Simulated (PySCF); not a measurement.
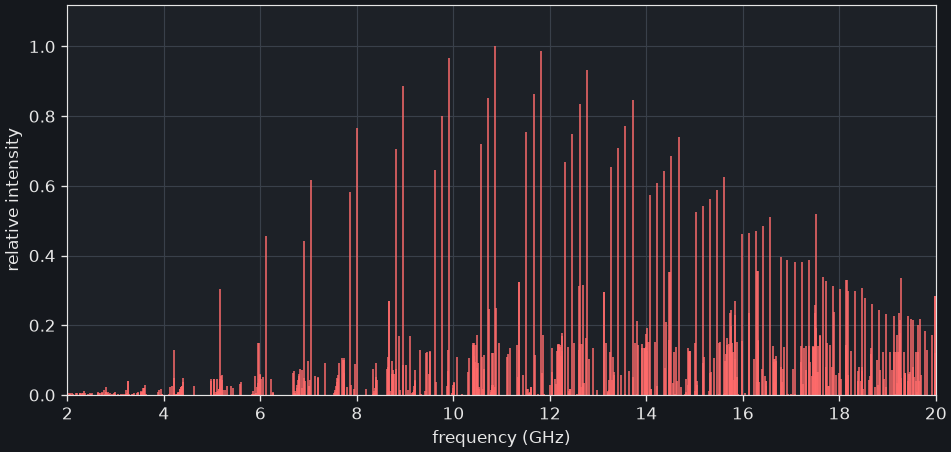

Simulated rotational absorption lines between 2 and 20 GHz at 2 K: rigid rotor with the equilibrium constants and dipole of one optimised conformer (PBE0-D3(BJ)/def2-SVP, PySCF 2.14.0), commonest isotopes; no centrifugal distortion, hyperfine structure, internal rotation or nuclear-spin weights; lines within 1 MHz of each other are summed.

Which molecule gives this spectrum?
A. Ge₂P₂H₆F₂ ((GeH3)2PPF2), SMILES FP(F)[P]([GeH3])[GeH3], singlet
B. BGeH₃Cl₂, SMILES Cl[B](Cl)[GeH3], singlet
C. C₄H₁₃BS, SMILES C[BH2-][S@@+](C)CC

Answer. Option A. Rotational constants A, B, C = 0.9165, 0.8396, 0.4756 GHz, |μa|, |μb|, |μc| = 1.48, 1.67, 1.03 D.

Note: coarse grid, loose stop and no frequency check, small forces are noise and the end may be a saddle.

Run times: 3 timed runs behind this (PBE0-D3(BJ)/def2-SVP geometry optimisation; inputs of 7 to 19 atoms) took 20 s to 4 min of wall time each, on one thread of Arm Neoverse V2. The hosts were shared, so the times are rough.
